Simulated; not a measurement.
# puckered SnSe bilayer: electron bands

Puckered SnSe bilayer, with a = 4.392 Å and b = 4.241 Å in the plane. These bands were computed with PBE (a plane-wave cutoff of 420 eV and 10 × 10 × 1 k-points). Zero is the top of the valence band.

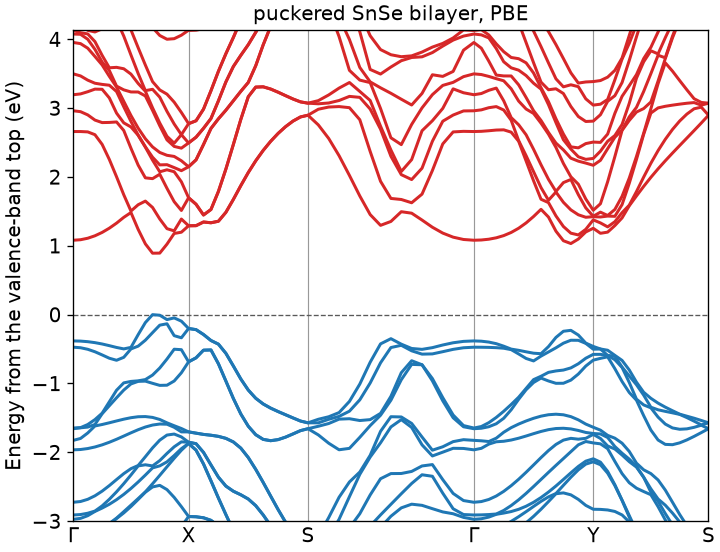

## Exercises

1. Where on the path is the highest filled state?
2. Where does the lowest empty state lie?
3. Is the gap on this path direct, and how large is it?

## Answers

1. Between X and Γ (about 31 % of the way from X).
2. Between X and Γ (about 31 % of the way from X).
3. Direct, 0.89 eV.

Spin–orbit coupling is left out.

The run (SCF, bands and DOS, PBE-D3(BJ), SnSe, 8 atoms, k-mesh 10×10×1, cutoff 420 eV) took 2.2 min on 4 threads of Intel Xeon at 2.50GHz (Skylake/Cascade Lake), shared host.
